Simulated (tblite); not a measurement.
## Run report: CH9BrGe2SSi, geometry relaxation

System: CH9BrGe2SSi, SMILES [SiH3][CH2][GeH2][S][GeH2][Br].
Method: GFN2-xTB geometry optimisation, gas phase (tblite 0.8.0).

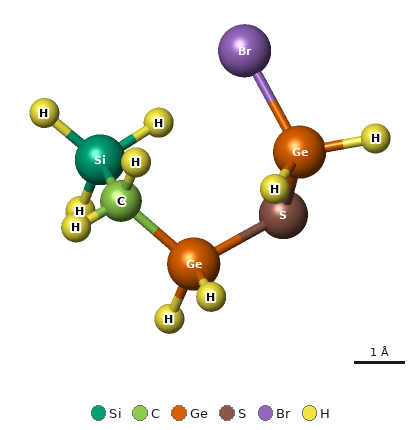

The starting structure (ball-and-stick view, seen at a tilt). Sticks mark near contacts. Bond lengths as drawn: Br–Ge 2.32 Å, C–Ge 1.94 Å, C–H 1.11 to 1.12 Å, C–Si 1.85 Å, Ge–H 1.54 to 1.55 Å, Ge–S 2.23 to 2.24 Å and H–Si 1.47 to 1.48 Å.

## Input
```
{"job": {"xc": "GFN2-xTB", "basis": "xTB", "kind": "relax"}, "charge": 0, "multiplicity": 1}
Si    -2.126900     0.593500     0.099300
C     -0.982800    -0.862300     0.021000
Ge     0.163700    -0.742500    -1.544100
S      1.308800     1.170500    -1.566700
Ge     2.492900     0.601300     0.245900
Br     1.425700     1.390000     2.151300
H     -3.001500     0.478700     1.277800
H     -1.347500     1.842800     0.198600
H     -2.956600     0.622700    -1.114700
H     -1.576700    -1.802800    -0.017200
H     -0.350500    -0.888200     0.940600
H      1.125600    -1.946400    -1.579900
H     -0.748100    -0.786400    -2.799900
H      2.679700    -0.934800     0.325600
H      3.889600     1.272000     0.144400
```

The first line tells a small driver script what to run in tblite; the rest is the geometry in Å.

Hardware: 1 CPU thread, shared host.

Launch command:
```bash
OMP_NUM_THREADS=1 python <driver script> task.json out
```

## Output
```
step      E/eV     max force
  0    -537.00011    1.521
  1    -537.07179    0.523
  2    -537.09889    0.433
  3    -537.12028    0.515
  4    -537.13829    0.384
  5    -537.15125    0.297
  6    -537.15921    0.240
  7    -537.16522    0.233
  8    -537.17123    0.255
  9    -537.17665    0.261
 10    -537.18044    0.165
 11    -537.18234    0.129
 12    -537.18352    0.096
 13    -537.18489    0.108
 14    -537.18649    0.127
 15    -537.18816    0.107
 16    -537.18966    0.119
 17    -537.19100    0.093
 18    -537.19248    0.133
 19    -537.19428    0.170
 20    -537.19613    0.154
 21    -537.19754    0.085
 22    -537.19843    0.066
 23    -537.19913    0.081
 24    -537.19998    0.129
 25    -537.20109    0.147
 26    -537.20217    0.110
 27    -537.20283    0.058
 28    -537.20315    0.066
 29    -537.20340    0.056
 30    -537.20370    0.063
 31    -537.20399    0.055
 32    -537.20422    0.043
 33    -537.20440    0.048
 34    -537.20461    0.045
 35    -537.20487    0.044
 36    -537.20511    0.042
 37    -537.20526    0.029
 38    -537.20526    0.029
 39    -537.20531    0.024
 40    -537.20547    0.017
 41    -537.20550    0.019
 42    -537.20559    0.023
 43    -537.20563    0.022
 44    -537.20570    0.020
 45    -537.20575    0.020
 46    -537.20579    0.014
 47    -537.20582    0.013
 48    -537.20584    0.020
 49    -537.20588    0.025
 50    -537.20591    0.022
 51    -537.20595    0.015
 52    -537.20597    0.009
 53    -537.20599    0.012
 54    -537.20601    0.013
 55    -537.20603    0.016
 56    -537.20605    0.011
 57    -537.20607    0.008
 58    -537.20608    0.009
 59    -537.20608    0.008
 60    -537.20609    0.011
 61    -537.20610    0.010
 62    -537.20611    0.008
 63    -537.20612    0.008
 64    -537.20614    0.009
 65    -537.20615    0.012
 66    -537.20616    0.013
 67    -537.20618    0.011
 68    -537.20621    0.011
 69    -537.20623    0.013
 70    -537.20625    0.014
 71    -537.20628    0.016
 72    -537.20631    0.020
 73    -537.20635    0.019
 74    -537.20640    0.020
 75    -537.20643    0.017
 76    -537.20646    0.010
 77    -537.20648    0.010
 78    -537.20650    0.012
 79    -537.20652    0.013
 80    -537.20654    0.013
 81    -537.20655    0.012
 82    -537.20656    0.009
 83    -537.20657    0.009
 84    -537.20658    0.009
 85    -537.20659    0.009
 86    -537.20660    0.009
 87    -537.20661    0.011
 88    -537.20663    0.011
 89    -537.20665    0.018
 90    -537.20669    0.020
 91    -537.20671    0.011
 92    -537.20673    0.013
 93    -537.20675    0.013
 94    -537.20679    0.022
 95    -537.20684    0.029
 96    -537.20690    0.023
 97    -537.20694    0.016
 98    -537.20696    0.013
 99    -537.20699    0.013
100    -537.20703    0.019
101    -537.20708    0.022
102    -537.20712    0.021
103    -537.20715    0.014
104    -537.20716    0.012
105    -537.20718    0.013
106    -537.20720    0.013
107    -537.20722    0.012
108    -537.20723    0.006
109    -537.20724    0.004
110    -537.20724    0.004
111    -537.20724    0.006
112    -537.20725    0.009
113    -537.20725    0.009
114    -537.20726    0.005
115    -537.20726    0.004
```

## Trajectory as extended XYZ (Å, eV, eV/Å), 12 frames, from step=0 to step=115
```
15
Properties=species:S:1:pos:R:3:forces:R:3 step=0 energy=-537.00011
Si   -2.1269    0.5935    0.0993   -0.9130   1.1900   0.2540
C    -0.9828   -0.8623    0.0210    0.4510  -1.1810   0.8310
Ge    0.1637   -0.7425   -1.5441   -0.3580  -0.3270  -0.6860
S     1.3088    1.1705   -1.5667    0.2280  -0.2910   0.1960
Ge    2.4929    0.6013    0.2459    0.0590   0.2840  -0.2330
Br    1.4257    1.3900    2.1513    0.3320  -0.2160  -0.2460
H    -3.0015    0.4787    1.2778    0.1320  -0.0530  -0.1000
H    -1.3475    1.8428    0.1986   -0.1190  -0.1600  -0.0260
H    -2.9566    0.6227   -1.1147    0.0700  -0.0290   0.0090
H    -1.5767   -1.8028   -0.0172    0.5150   0.5130   0.0460
H    -0.3505   -0.8882    0.9406   -0.4690  -0.1400  -0.5020
H     1.1256   -1.9464   -1.5799   -0.0110   0.1690  -0.1270
H    -0.7481   -0.7864   -2.7999    0.4960   0.0810   0.2480
H     2.6797   -0.9348    0.3256   -0.0650   0.2620   0.1870
H     3.8896    1.2720    0.1444   -0.3470  -0.1030   0.1490
15
Properties=species:S:1:pos:R:3:forces:R:3 step=10 energy=-537.18044
Si   -2.1774    0.6382    0.1287    0.0090  -0.0220   0.0010
C    -1.0042   -0.8711    0.0566   -0.0070   0.0610  -0.1050
Ge    0.1231   -0.7872   -1.5557   -0.0250  -0.1140  -0.1160
S     1.3288    1.0840   -1.6144    0.1360   0.0420   0.0790
Ge    2.5017    0.6199    0.1980    0.0290   0.0400   0.0020
Br    1.5152    1.3422    2.1323    0.0070   0.0140   0.0000
H    -3.0219    0.4741    1.3102   -0.0020   0.0120  -0.0110
H    -1.3770    1.8640    0.2013   -0.0570  -0.0260   0.0280
H    -2.9578    0.6273   -1.1172   -0.0100   0.0020   0.0520
H    -1.5647   -1.8010    0.0087   -0.0720  -0.0250   0.0370
H    -0.3795   -0.9124    0.9482    0.0080   0.0040   0.0260
H     1.1348   -1.9319   -1.6488   -0.0650  -0.0070  -0.0040
H    -0.6527   -0.7565   -2.8537    0.0480   0.0030   0.0350
H     2.6677   -0.8808    0.4080    0.0360   0.0000   0.0210
H     3.8595    1.2992    0.1798   -0.0350   0.0150  -0.0460
15
Properties=species:S:1:pos:R:3:forces:R:3 step=20 energy=-537.19613
Si   -2.1992    0.6410    0.1366    0.0470  -0.0670  -0.0130
C    -1.0229   -0.8672    0.0296   -0.0030   0.0560  -0.0310
Ge    0.1222   -0.8048   -1.5810   -0.0240  -0.1460   0.0410
S     1.3835    1.0328   -1.6026    0.0250   0.0560   0.0050
Ge    2.5370    0.6222    0.2273   -0.0200   0.0000  -0.0640
Br    1.5373    1.3606    2.1467    0.0040   0.0200   0.0020
H    -3.0334    0.4663    1.3230   -0.0120  -0.0240   0.0160
H    -1.4193    1.8739    0.2376    0.0020   0.0060  -0.0130
H    -3.0004    0.6298   -1.0929   -0.0140   0.0220   0.0090
H    -1.6007   -1.7903    0.0150    0.0300   0.0110  -0.0540
H    -0.3826   -0.9067    0.9128   -0.0170   0.0120   0.0080
H     1.0947   -1.9881   -1.6749   -0.0790   0.0510   0.0320
H    -0.6103   -0.7382   -2.8970   -0.0170   0.0190  -0.0090
H     2.7257   -0.8692    0.4588    0.0620  -0.0150   0.0370
H     3.8639    1.3459    0.1431    0.0160  -0.0010   0.0320
15
Properties=species:S:1:pos:R:3:forces:R:3 step=31 energy=-537.20399
Si   -2.2176    0.6401    0.1408    0.0060  -0.0120   0.0000
C    -1.0367   -0.8570    0.0075    0.0160  -0.0260  -0.0020
Ge    0.1130   -0.8174   -1.5950   -0.0090   0.0050   0.0540
S     1.4126    1.0006   -1.6025    0.0140  -0.0230  -0.0080
Ge    2.5672    0.6192    0.2328    0.0120  -0.0030  -0.0140
Br    1.5574    1.3848    2.1361   -0.0200   0.0060   0.0060
H    -3.0363    0.4312    1.3341    0.0000  -0.0010   0.0020
H    -1.4433    1.8766    0.2479   -0.0040  -0.0090  -0.0050
H    -3.0415    0.6494   -1.0730   -0.0050   0.0080  -0.0040
H    -1.6082   -1.7848   -0.0199    0.0080   0.0280   0.0040
H    -0.3982   -0.8998    0.8936   -0.0330  -0.0100  -0.0250
H     1.0357   -2.0331   -1.6648   -0.0040   0.0230  -0.0070
H    -0.6031   -0.7185   -2.9185   -0.0090   0.0010   0.0050
H     2.8181   -0.8561    0.5161    0.0010  -0.0040  -0.0090
H     3.8764    1.3730    0.1468    0.0270   0.0160   0.0030
15
Properties=species:S:1:pos:R:3:forces:R:3 step=41 energy=-537.20550
Si   -2.2244    0.6374    0.1408    0.0010   0.0020   0.0030
C    -1.0445   -0.8593    0.0065    0.0100  -0.0040  -0.0060
Ge    0.1109   -0.8147   -1.5892   -0.0050   0.0100   0.0110
S     1.4347    0.9867   -1.6097   -0.0010  -0.0100  -0.0010
Ge    2.5846    0.6218    0.2323    0.0050  -0.0020  -0.0130
Br    1.5525    1.3887    2.1240   -0.0110   0.0020   0.0030
H    -3.0364    0.4211    1.3377   -0.0060   0.0100  -0.0040
H    -1.4479    1.8724    0.2452   -0.0010  -0.0020   0.0040
H    -3.0518    0.6579   -1.0709   -0.0010  -0.0070   0.0040
H    -1.6172   -1.7853   -0.0287    0.0040   0.0100  -0.0010
H    -0.4123   -0.9066    0.8955   -0.0160  -0.0100   0.0000
H     1.0255   -2.0328   -1.6651    0.0110  -0.0090  -0.0040
H    -0.6091   -0.7122   -2.9111    0.0020   0.0080   0.0100
H     2.8399   -0.8519    0.5217    0.0060   0.0000  -0.0040
H     3.8910    1.3847    0.1529    0.0040   0.0020   0.0000
15
Properties=species:S:1:pos:R:3:forces:R:3 step=52 energy=-537.20597
Si   -2.2244    0.6385    0.1419    0.0040  -0.0080   0.0000
C    -1.0459   -0.8610    0.0095   -0.0030   0.0050   0.0020
Ge    0.1149   -0.8141   -1.5823   -0.0030  -0.0020  -0.0040
S     1.4414    0.9846   -1.6137   -0.0030  -0.0060   0.0000
Ge    2.5893    0.6225    0.2288    0.0060  -0.0020  -0.0010
Br    1.5443    1.3855    2.1156   -0.0010  -0.0020   0.0020
H    -3.0430    0.4304    1.3360    0.0040   0.0000  -0.0030
H    -1.4472    1.8732    0.2478   -0.0040  -0.0060  -0.0050
H    -3.0521    0.6506   -1.0701    0.0070   0.0040   0.0040
H    -1.6225   -1.7841   -0.0350    0.0010   0.0040  -0.0030
H    -0.4210   -0.9174    0.9026   -0.0060   0.0000   0.0040
H     1.0285   -2.0341   -1.6683   -0.0040   0.0050   0.0060
H    -0.6092   -0.7047   -2.9006   -0.0050   0.0010  -0.0040
H     2.8488   -0.8509    0.5168    0.0050   0.0040  -0.0010
H     3.8938    1.3889    0.1531    0.0030   0.0040   0.0030
15
Properties=species:S:1:pos:R:3:forces:R:3 step=62 energy=-537.20611
Si   -2.2247    0.6379    0.1425   -0.0010   0.0020  -0.0020
C    -1.0482   -0.8623    0.0109   -0.0050   0.0020   0.0010
Ge    0.1128   -0.8129   -1.5805    0.0030  -0.0050   0.0020
S     1.4442    0.9819   -1.6150    0.0010   0.0020   0.0010
Ge    2.5943    0.6235    0.2271    0.0010  -0.0010   0.0030
Br    1.5419    1.3810    2.1125    0.0030  -0.0030   0.0010
H    -3.0439    0.4316    1.3366    0.0040   0.0020  -0.0070
H    -1.4467    1.8724    0.2444   -0.0030  -0.0060   0.0010
H    -3.0492    0.6510   -1.0718    0.0010   0.0010   0.0060
H    -1.6259   -1.7842   -0.0391   -0.0030   0.0010   0.0000
H    -0.4272   -0.9229    0.9065    0.0020   0.0020  -0.0040
H     1.0257   -2.0331   -1.6642   -0.0030  -0.0010  -0.0010
H    -0.6131   -0.7023   -2.8982    0.0020  -0.0010   0.0020
H     2.8593   -0.8490    0.5151    0.0040   0.0030  -0.0010
H     3.8964    1.3953    0.1555   -0.0050   0.0020  -0.0010
15
Properties=species:S:1:pos:R:3:forces:R:3 step=73 energy=-537.20635
Si   -2.2260    0.6399    0.1385   -0.0100   0.0150   0.0050
C    -1.0555   -0.8643    0.0092   -0.0030   0.0030   0.0020
Ge    0.1117   -0.8177   -1.5768   -0.0140  -0.0070   0.0050
S     1.4451    0.9747   -1.6112    0.0080   0.0040   0.0020
Ge    2.6039    0.6255    0.2277   -0.0070   0.0130   0.0080
Br    1.5445    1.3621    2.1188    0.0080  -0.0110  -0.0100
H    -3.0450    0.4363    1.3331    0.0010   0.0030  -0.0050
H    -1.4432    1.8712    0.2416   -0.0040  -0.0050  -0.0010
H    -3.0538    0.6582   -1.0736    0.0080  -0.0010   0.0070
H    -1.6389   -1.7826   -0.0444    0.0080  -0.0020   0.0020
H    -0.4382   -0.9281    0.9069   -0.0040  -0.0030   0.0000
H     1.0168   -2.0427   -1.6589    0.0080  -0.0030  -0.0050
H    -0.6145   -0.7026   -2.8934    0.0050  -0.0030  -0.0080
H     2.8967   -0.8420    0.5104   -0.0010  -0.0050   0.0010
H     3.8921    1.4201    0.1541   -0.0040   0.0020  -0.0020
15
Properties=species:S:1:pos:R:3:forces:R:3 step=83 energy=-537.20657
Si   -2.2290    0.6446    0.1378    0.0020  -0.0040  -0.0010
C    -1.0653   -0.8658    0.0092    0.0010   0.0010   0.0010
Ge    0.1084   -0.8245   -1.5732   -0.0060   0.0040   0.0020
S     1.4463    0.9657   -1.6074    0.0000   0.0050  -0.0010
Ge    2.6134    0.6284    0.2278   -0.0070   0.0050  -0.0010
Br    1.5489    1.3351    2.1263   -0.0010  -0.0040  -0.0010
H    -3.0500    0.4454    1.3314    0.0010   0.0030   0.0000
H    -1.4402    1.8720    0.2390   -0.0010  -0.0010   0.0020
H    -3.0550    0.6659   -1.0748    0.0010   0.0000  -0.0020
H    -1.6508   -1.7825   -0.0476    0.0000   0.0040   0.0020
H    -0.4516   -0.9333    0.9090    0.0020  -0.0010  -0.0010
H     1.0116   -2.0510   -1.6566    0.0060  -0.0030   0.0050
H    -0.6097   -0.7071   -2.8945    0.0000  -0.0020  -0.0010
H     2.9341   -0.8340    0.5048    0.0020  -0.0070  -0.0020
H     3.8845    1.4491    0.1509    0.0010   0.0000   0.0000
15
Properties=species:S:1:pos:R:3:forces:R:3 step=94 energy=-537.20679
Si   -2.2299    0.6507    0.1360    0.0150  -0.0160   0.0000
C    -1.0729   -0.8658    0.0099   -0.0080   0.0060   0.0040
Ge    0.1061   -0.8299   -1.5687   -0.0020   0.0120   0.0080
S     1.4399    0.9645   -1.6054   -0.0030  -0.0020   0.0020
Ge    2.6178    0.6299    0.2234   -0.0110   0.0020  -0.0040
Br    1.5464    1.2920    2.1339   -0.0010  -0.0010   0.0010
H    -3.0548    0.4613    1.3281   -0.0040  -0.0060   0.0010
H    -1.4360    1.8739    0.2413    0.0060   0.0080  -0.0040
H    -3.0505    0.6730   -1.0802   -0.0020   0.0040   0.0000
H    -1.6645   -1.7787   -0.0482    0.0050   0.0020  -0.0030
H    -0.4598   -0.9392    0.9098   -0.0090   0.0060   0.0000
H     1.0148   -2.0528   -1.6366    0.0070  -0.0080  -0.0030
H    -0.6037   -0.7206   -2.8954    0.0010  -0.0050   0.0030
H     2.9722   -0.8275    0.4847   -0.0020  -0.0090  -0.0050
H     3.8706    1.4772    0.1496    0.0080   0.0070   0.0010
15
Properties=species:S:1:pos:R:3:forces:R:3 step=104 energy=-537.20716
Si   -2.2273    0.6611    0.1332    0.0020  -0.0070  -0.0050
C    -1.0826   -0.8641    0.0127   -0.0050   0.0030   0.0060
Ge    0.1085   -0.8368   -1.5566   -0.0040   0.0010   0.0060
S     1.4247    0.9710   -1.6017   -0.0040  -0.0110  -0.0020
Ge    2.6208    0.6323    0.2138   -0.0040   0.0020  -0.0030
Br    1.5413    1.2213    2.1440    0.0050  -0.0010   0.0020
H    -3.0614    0.4758    1.3198    0.0020   0.0000   0.0010
H    -1.4246    1.8790    0.2397    0.0010   0.0010   0.0030
H    -3.0415    0.6917   -1.0867   -0.0060   0.0040  -0.0070
H    -1.6804   -1.7725   -0.0506    0.0020   0.0010  -0.0030
H    -0.4793   -0.9410    0.9186    0.0030  -0.0030  -0.0010
H     1.0266   -2.0550   -1.6046    0.0050   0.0040  -0.0020
H    -0.5936   -0.7519   -2.8894    0.0020   0.0010   0.0030
H     3.0169   -0.8214    0.4382   -0.0030   0.0030  -0.0010
H     3.8476    1.5185    0.1517    0.0060   0.0010   0.0030
15
Properties=species:S:1:pos:R:3:forces:R:3 step=115 energy=-537.20726
Si   -2.2278    0.6637    0.1299   -0.0020   0.0000   0.0010
C    -1.0875   -0.8652    0.0141   -0.0010   0.0010   0.0010
Ge    0.1084   -0.8404   -1.5514    0.0020   0.0020   0.0020
S     1.4199    0.9704   -1.6015   -0.0030   0.0010   0.0020
Ge    2.6227    0.6352    0.2103   -0.0010  -0.0020   0.0010
Br    1.5451    1.1999    2.1491    0.0030   0.0010  -0.0010
H    -3.0630    0.4808    1.3159   -0.0030   0.0000   0.0010
H    -1.4216    1.8791    0.2408    0.0010  -0.0020   0.0000
H    -3.0410    0.7004   -1.0910    0.0020   0.0000  -0.0010
H    -1.6871   -1.7721   -0.0513   -0.0010   0.0010  -0.0030
H    -0.4872   -0.9438    0.9217    0.0010   0.0000   0.0000
H     1.0329   -2.0537   -1.5951    0.0000  -0.0010   0.0000
H    -0.5913   -0.7607   -2.8855    0.0010  -0.0010  -0.0010
H     3.0301   -0.8168    0.4234    0.0010   0.0010   0.0000
H     3.8429    1.5313    0.1529    0.0010  -0.0010  -0.0020
```

## Key numbers

- outcome: converged
- total energy: −537.2073 eV
- wall time: 2.4 s
- peak memory: 0.19 GiB

Hardware used: one thread of Intel Xeon Platinum 8259CL. The machine was shared with other jobs.
